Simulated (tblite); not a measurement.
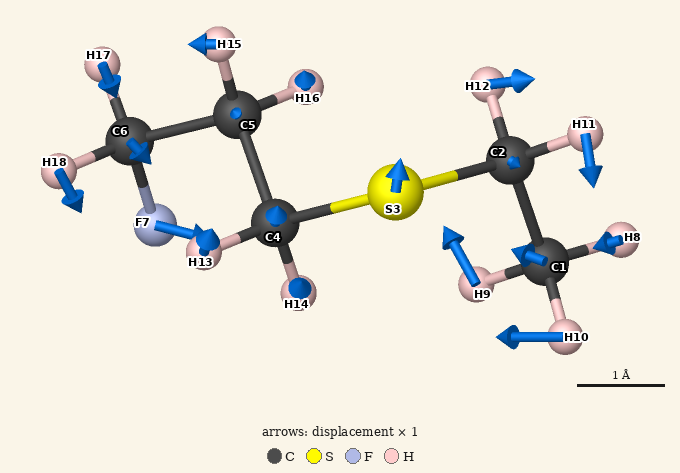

A relaxation of C5H11FS (charge +1, multiplicity 2). The starting structure is drawn; blue arrows show the displacements, at their true length. The two geometries are superimposed by the best rigid fit.

The picture is a ball-and-stick view, seen from a free direction.

Computed with GFN2-xTB geometry optimisation, gas phase (tblite). 

Q: Atoms of which element are displaced furthest, and by how much?

A: Hydrogen: up to 0.95 Å, against 0.70 Å for fluorine.

Q: Describe the change and its energy.

A: The atom that moves furthest after the best rigid fit is H10 (0.95 Å). Largest moves by element: H 0.95 Å, F 0.70 Å, C 0.49 Å, S 0.41 Å. Near-neighbour distances that change, for instance: S3–C4 1.842 → 1.793 Å, C1–H8 1.100 → 1.088 Å, C2–H12 1.102 → 1.097 Å, C1–H10 1.084 → 1.089 Å. Among the angles between lasting bonds that change: S3–C2–H12 110.3° → 105.4°, C1–C2–S3 114.0° → 118.2°, C2–S3–C4 101.2° → 105.0°. Among other motions, groups turn about C2–S3 by about 40°, C4–C5 by about 20°. Over 128 geometry steps the energy falls by 2.73 kcal/mol. The run took 1.2 s on 1 thread of Arm Neoverse N1, with other jobs on the host.
